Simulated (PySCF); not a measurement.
```xyz
13
charge 0, multiplicity 1
C    -1.5486   -1.1969    0.5397
N    -0.7016   -0.3397    0.1333
C    -1.0684    0.8186   -0.5153
C    -0.1040    1.6714   -0.9202
S     1.6071    1.4644   -0.7079
Si    1.8482   -0.4269    0.3576
H    -1.1908   -2.1001    1.0497
H    -2.6369   -1.0738    0.4021
H    -2.1297    1.0375   -0.6969
H    -0.3764    2.5958   -1.4375
H     3.3515   -0.3453    0.4156
H     1.5534   -1.6696   -0.4081
H     1.4022   -0.4521    1.7781
```

Describe the molecule in this file.

It has 13 atoms: 3 carbon, 7 hydrogen, 1 nitrogen, 1 sulfur and 1 silicon (C3H7NSSi). SMILES: `C=N/C=C\S[SiH3]`. It has no ring. Among its groups: alkene, imine, Si–H bond. This geometry has Cs symmetry. Coordination, clear cases only: 3 C trigonal planar; 1 N bent; 1 S bent.

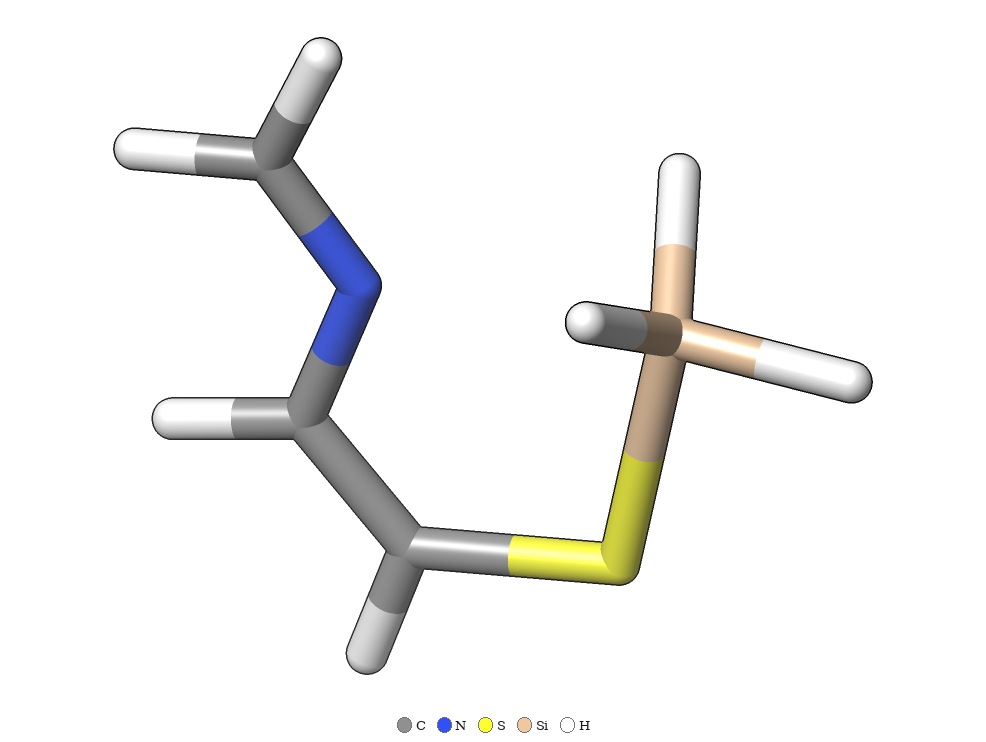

Source: calculation with PySCF.

Timing: the PySCF run behind this (13 atoms in its input) took 73 s (wall time) on one thread of Arm Neoverse V1, with a peak memory of 0.64 GiB. The host was shared with other jobs.
